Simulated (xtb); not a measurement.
Energy and gradient calculation of CH$_{5}$GeNO$_{2}$

- system: CH$_{5}$GeNO$_{2}$, multiplicity 3
- method: GFN2-xTB (xtb 6.7.1)

The geometry is that of the parent species in another charge or spin state. The geometry comes from this level: GFN2-xTB.

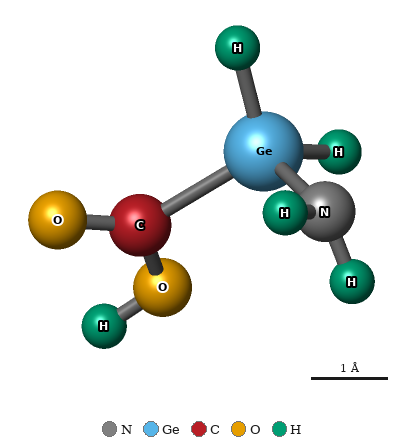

Fig. 1: The structure (ball-and-stick view, seen at a tilt). Sticks mark near contacts. Bond lengths as drawn: C–Ge 2.00 Å, C–O 1.20 to 1.33 Å, Ge–H 1.50 Å, Ge–N 1.81 Å, H–N 1.01 Å and H–O 0.97 Å.

## Input (coord)
```
$coord
     -2.513165670401     -2.230859484643      1.331179773970  n
     -0.934639643979      0.810598021158      1.272390394233  ge
      1.422283470438      1.159422566503     -1.673031229915  c
      0.872694421613      1.717874430852     -3.800881743505  o
      3.764844666308      0.548606391240     -0.971659378760  o
     -1.387266845349     -3.761027419536      1.546684141222  h
     -3.707000149633     -2.573523522822     -0.122416458353  h
     -3.012147853608      2.727744071852      1.124500427720  h
      0.552518124318      0.959584028824      3.678540874197  h
      4.941879480293      0.641580916572     -2.385287903548  h
$end
```

Launch command:
```bash
xtb coord --gfn 2 --grad --uhf 2 > run.log
```

## The program's output
```
* xtb version 6.7.1
   ID    Z sym.   atoms
    1    7 n      1
    2   32 ge     2
    3    6 c      3
    4    8 o      4, 5
    5    1 h      6-10

           -------------------------------------------------
          |                Calculation Setup                |
           -------------------------------------------------

          program call               : xtb coord --gfn 2 --grad --uhf 2
          coordinate file            : coord
          omp threads                :                     1

           -------------------------------------------------
          |                 G F N 2 - x T B                 |
           -------------------------------------------------

      * Hamiltonian:
        H0-scaling (s, p, d)           1.850000    2.230000    2.230000
        zeta-weighting                 0.500000
      * Dispersion:
        s8                             2.700000
        a1                             0.520000
        a2                             5.000000
        s9                             5.000000
      * Repulsion:
        kExp                           1.500000    1.000000
        rExp                           1.000000
      * Coulomb:
        alpha                          2.000000
        third order                    shell-resolved
        anisotropic                    true
        a3                             3.000000
        a5                             4.000000
        cn-shift                       1.200000
        cn-exp                         4.000000
        max-rad                        5.000000

          ...................................................
          :                      SETUP                      :
          :.................................................:
          :  # basis functions                  31          :
          :  # atomic orbitals                  30          :
          :  # shells                           16          :
          :  # electrons                        30          :
          :  max. iterations                   250          :
          :  Hamiltonian                  GFN2-xTB          :
          :  restarted?                      false          :
          :  GBSA solvation                  false          :
          :  PC potential                    false          :
          :  electronic temp.          300.0000000     K    :
          :  accuracy                    1.0000000          :
          :  -> integral cutoff          0.2500000E+02      :
          :  -> integral neglect         0.1000000E-07      :
          :  -> SCF convergence          0.1000000E-05 Eh   :
          :  -> wf. convergence          0.1000000E-03 e    :
          :  Broyden damping             0.4000000          :
          :  net charge                          0          :
          :  unpaired electrons                  2          :
          ...................................................

 iter      E             dE          RMSdq      gap      omega  full diag
   1    -16.8776803 -0.168777E+02  0.920E+00    0.94       0.0  T
   2    -16.8033333  0.743470E-01  0.117E+01    5.24       1.0  T
   3    -17.5899149 -0.786582E+00  0.478E+00    3.11       1.0  T
   4    -17.5946778 -0.476290E-02  0.294E+00    3.73       1.0  T
   5    -17.6335196 -0.388417E-01  0.138E+00    2.75       1.0  T
   6    -17.6410977 -0.757816E-02  0.603E-01    2.74       1.0  T
   7    -17.6429367 -0.183898E-02  0.381E-01    2.82       1.0  T
   8    -17.6432492 -0.312459E-03  0.147E-01    2.87       1.0  T
   9    -17.6433494 -0.100181E-03  0.766E-02    2.87       1.0  T
  10    -17.6433842 -0.348768E-04  0.212E-02    2.88       1.5  T
  11    -17.6433844 -0.156974E-06  0.131E-02    2.88       2.4  T
  12    -17.6433847 -0.276930E-06  0.578E-03    2.88       5.5  T
  13    -17.6433849 -0.191169E-06  0.210E-03    2.88      15.1  T
  14    -17.6433849 -0.303602E-07  0.762E-04    2.88      41.5  T
  15    -17.6433849 -0.445258E-08  0.148E-04    2.88     213.9  T

   *** convergence criteria satisfied after 15 iterations ***

         #    Occupation            Energy/Eh            Energy/eV
      -------------------------------------------------------------
         1        2.0000           -0.7213852             -19.6299
       ...           ...                  ...                  ...
        10        2.0000           -0.4845082             -13.1841
        11        2.0000           -0.4691721             -12.7668
        12        2.0000           -0.4644411             -12.6381
        13        2.0000           -0.4491759             -12.2227
        14        2.0000           -0.4356147             -11.8537
        15        1.0000           -0.3812012             -10.3730
        16        1.0000           -0.2218739              -6.0375 (HOMO)
        17                         -0.1161894              -3.1617 (LUMO)
        18                         -0.0958701              -2.6088
        19                         -0.0830845              -2.2608
        20                         -0.0516152              -1.4045
        21                          0.0610458               1.6611
       ...                                ...                  ...
        30                          1.0974501              29.8631
      -------------------------------------------------------------
                  HL-Gap            0.1056845 Eh            2.8758 eV
             Fermi-level           -0.2887198 Eh           -7.8565 eV

 transition dipole moment (au) for excitation:          15          16
     X       Y       Z
   0.1239   0.4259   0.0542  total (au/Debye):    0.447   1.136
 dE (eV)             :    4.336
 oscillator strength :  0.29997E-01

 SCC (total)                   0 d,  0 h,  0 min,  0.011 sec
 SCC setup                      ...        0 min,  0.000 sec (  0.946%)
 Dispersion                     ...        0 min,  0.000 sec (  0.562%)
 classical contributions        ...        0 min,  0.000 sec (  0.194%)
 integral evaluation            ...        0 min,  0.001 sec ( 11.866%)
 iterations                     ...        0 min,  0.005 sec ( 48.370%)
 molecular gradient             ...        0 min,  0.003 sec ( 23.121%)
 printout                       ...        0 min,  0.002 sec ( 14.818%)

         :::::::::::::::::::::::::::::::::::::::::::::::::::::
         ::                     SUMMARY                     ::
         :::::::::::::::::::::::::::::::::::::::::::::::::::::
         :: total energy             -17.513200475288 Eh    ::
         :: gradient norm              0.135839217625 Eh/a0 ::
         :: HOMO-LUMO gap              2.875821486529 eV    ::
         ::.................................................::
         :: SCC energy               -17.643377370078 Eh    ::
         :: -> isotropic ES            0.049334708838 Eh    ::
         :: -> anisotropic ES         -0.001232837609 Eh    ::
         :: -> anisotropic XC         -0.001133292470 Eh    ::
         :: -> dispersion             -0.005126302006 Eh    ::
         :: repulsion energy           0.130176894789 Eh    ::
         :: add. restraining           0.000000000000 Eh    ::
         :: total charge               0.000000000000 e     ::
         :::::::::::::::::::::::::::::::::::::::::::::::::::::

           -------------------------------------------------
          |                Property Printout                |
           -------------------------------------------------

    * Orbital Energies and Occupations

         #    Occupation            Energy/Eh            Energy/eV
      -------------------------------------------------------------
         1        2.0000           -0.7213852             -19.6299
       ...           ...                  ...                  ...
         4        2.0000           -0.6254665             -17.0198
         5        2.0000           -0.6055727             -16.4785
         6        2.0000           -0.5719293             -15.5630
         7        2.0000           -0.5479584             -14.9107
         8        2.0000           -0.5428425             -14.7715
         9        2.0000           -0.5360323             -14.5862
        10        2.0000           -0.4845082             -13.1841
        11        2.0000           -0.4691721             -12.7668
        12        2.0000           -0.4644411             -12.6381
        13        2.0000           -0.4491759             -12.2227
        14        2.0000           -0.4356147             -11.8537
        15        1.0000           -0.3812012             -10.3730
        16        1.0000           -0.2218739              -6.0375 (HOMO)
        17                         -0.1161894              -3.1617 (LUMO)
        18                         -0.0958701              -2.6088
        19                         -0.0830845              -2.2608
        20                         -0.0516152              -1.4045
        21                          0.0610458               1.6611
        22                          0.0896144               2.4385
        23                          0.1072018               2.9171
        24                          0.1486946               4.0462
        25                          0.1918321               5.2200
        26                          0.2740123               7.4563
        27                          0.6574912              17.8912
       ...                                ...                  ...
        30                          1.0974501              29.8631
      -------------------------------------------------------------
                  HL-Gap            0.1056845 Eh            2.8758 eV
             Fermi-level           -0.2887198 Eh           -7.8565 eV

     #   Z          covCN         q      C6AA      α(0)
     1   7 n        2.553    -0.339    28.754     7.964
     2  32 ge       3.605     0.168   168.963    23.367
     3   6 c        2.590     0.226    23.271     7.888
     4   8 o        0.858    -0.390    21.488     6.215
     5   8 o        1.670    -0.395    20.755     6.150
     6   1 h        0.861     0.182     1.201     1.717
     7   1 h        0.861     0.183     1.196     1.713
     8   1 h        0.938     0.017     2.773     2.604
     9   1 h        0.938     0.023     2.680     2.559
    10   1 h        0.804     0.325     0.652     1.268

 Mol. C6AA /au·bohr⁶  :       1474.656476
 Mol. C8AA /au·bohr⁸  :      56348.213457
 Mol. α(0) /au        :         61.445531

Wiberg/Mayer (AO) data.
largest (>0.10) Wiberg bond orders for each atom

 ---------------------------------------------------------------------------
     #   Z sym  total        # sym  WBO       # sym  WBO       # sym  WBO
 ---------------------------------------------------------------------------
     1   7 n    3.290 --     2 ge   1.116     6 h    0.938     7 h    0.937
     2  32 ge   3.737 --     1 n    1.116     9 h    0.810     8 h    0.808
                             3 c    0.713     4 o    0.153
     3   6 c    3.580 --     4 o    1.663     5 o    1.064     2 ge   0.713
     4   8 o    2.041 --     3 c    1.663     2 ge   0.153
     5   8 o    2.119 --     3 c    1.064    10 h    0.864
     6   1 h    0.967 --     1 n    0.938
     7   1 h    0.966 --     1 n    0.937
     8   1 h    0.998 --     2 ge   0.808
     9   1 h    0.997 --     2 ge   0.810
    10   1 h    0.894 --     5 o    0.864
 ---------------------------------------------------------------------------

Topologies differ in total number of bonds
Writing topology from bond orders to xtbtopo.mol

molecular dipole:
                 x           y           z       tot (Debye)
 q only:       -0.179      -0.611       0.843
   full:       -0.026      -0.834       0.571       2.572
molecular quadrupole (traceless):
                xx          xy          yy          xz          yz          zz
 q only:        4.296       0.811       1.312      -1.510       3.207      -5.608
  q+dip:        4.782       1.081       2.221      -1.804       3.989      -7.003
   full:        4.902       1.087       1.916      -2.154       4.085      -6.818

           -------------------------------------------------
          | TOTAL ENERGY              -17.513200475288 Eh   |
          | GRADIENT NORM               0.135839217625 Eh/α |
          | HOMO-LUMO GAP               2.875821486529 eV   |
           -------------------------------------------------

------------------------------------------------------------------------
------------------------------------------------------------------------
 total:
 *  cpu-time:     0 d,  0 h,  0 min,  0.025 sec
 * ratio c/w:     1.000 speedup
 SCF:
 *  cpu-time:     0 d,  0 h,  0 min,  0.011 sec
 * ratio c/w:     1.000 speedup
```

## Standard error
```
normal termination of xtb
```

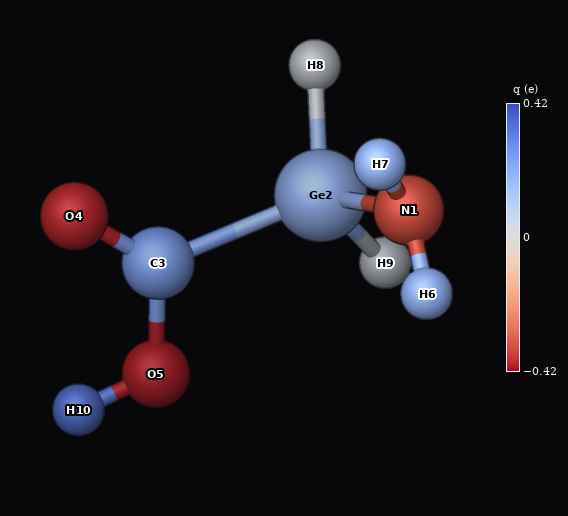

Fig. 2: Mulliken charges, as the colour of each atom (ball-and-stick view, seen at a tilt; atoms are numbered from 1 in the order of the input). By element: N −0.34, Ge +0.17, C +0.23, O −0.40 to −0.39 and H +0.02 to +0.32 e.

## Summary

| quantity | value |
| --- | --- |
| outcome | converged |
| electrons treated | 30 |
| total energy | −17.513200 hartree |
| dispersion energy | −0.005126 hartree |
| basis functions | 31 |
| largest force | 5.172 eV/Å |
| dipole moment | 2.57 D |
| hardware | 1 thread of Intel Xeon (Sapphire Rapids), 256 GiB of memory available, shared host |
| peak memory | 0.07 GiB |
